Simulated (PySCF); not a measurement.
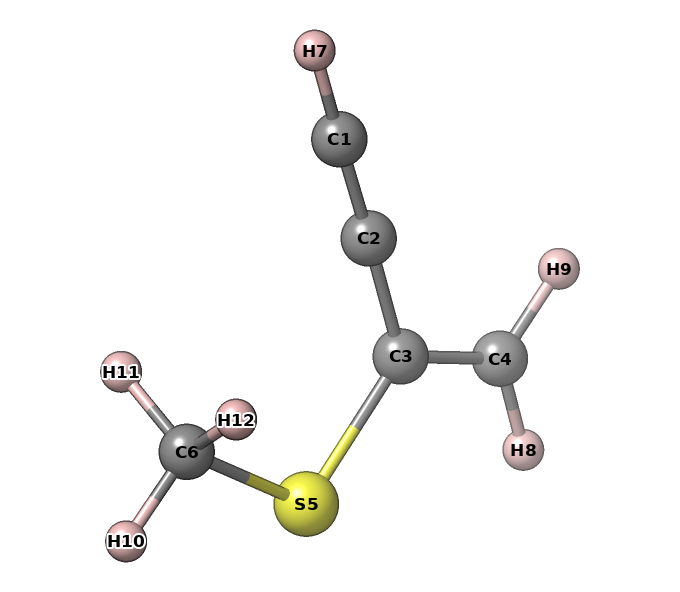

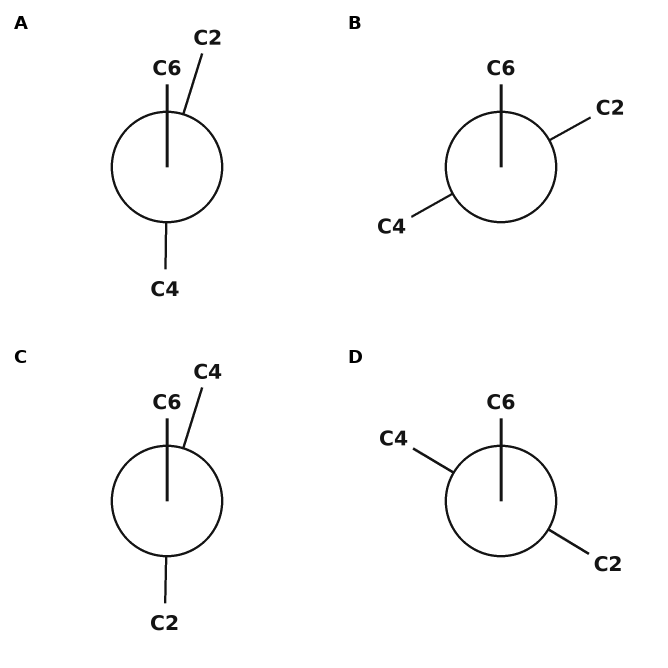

Depth is shown by fading: the farther an atom, the more it takes the colour of the background. Bonds that would overlap in a projection are set slightly apart. The geometry was computed by an optimisation with PBE0-D3(BJ)/def2-SVP. No frequency run is at hand to confirm it as a minimum.

Which Newman projection shows the view along S5–C3, with S5 in front?

Answer. A. The torsion angle C6–S5–C3–C4 is −179°, antiperiplanar (anti).

The PBE0-D3(BJ)/def2-SVP geometry optimisation behind this (12 atoms in its input) took 21 s of wall time on one thread (processor not recorded).
